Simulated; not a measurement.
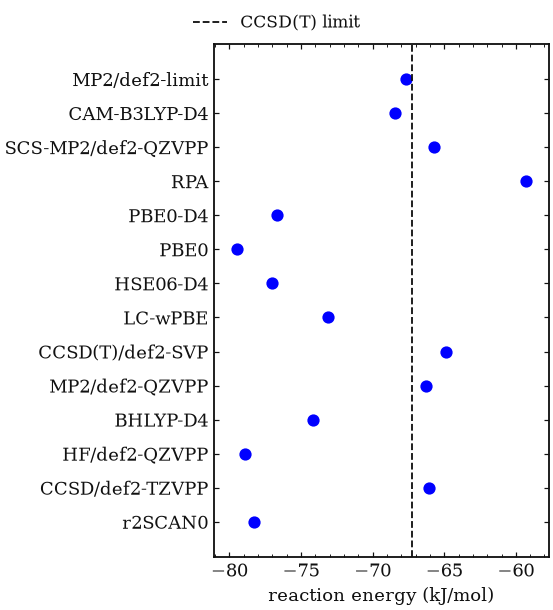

Electronic reaction energy of C₂H₉NSn (CC[NH][SnH3]) + H₂S (S) → SnH₄S ([SH][SnH3]) + C₂H₇N (CCN) (SMILES in brackets) at several levels (functionals in def2-TZVPP unless a basis is named), isolated molecules at PBE0-D4 triple-zeta geometries, minima by their frequencies, no zero-point or thermal terms. The line is frozen-core CCSD(T) at the basis limit (MP2 extrapolated from triple and quadruple zeta, plus CCSD(T) less MP2 in a smaller set). RPA holds a correlation term that converges slowly with the basis, so part of the distance to the limit is basis error. No dispersion term is added to PBE0, LC-wPBE and r2SCAN0. The distance of SCS-MP2/def2-QZVPP, CCSD(T)/def2-SVP, MP2/def2-QZVPP and CCSD/def2-TZVPP to the limit includes basis error. Core potentials past Kr.

What range do the values span, the line included?

From −79.5 kJ/mol (PBE0) to −59.3 kJ/mol (RPA).

Which level comes closest to the line (CCSD(T) limit), and which misses most?

Closest MP2/def2-limit (−67.7 kJ/mol), against −67.2 kJ/mol; farthest PBE0 (−79.5 kJ/mol).

Caveats: outer-core shells are correlated without core-valence functions, which makes the correlated values less sure; spin-orbit coupling is left out, and with Sn it can shift these values; one conformer of each flexible molecule.
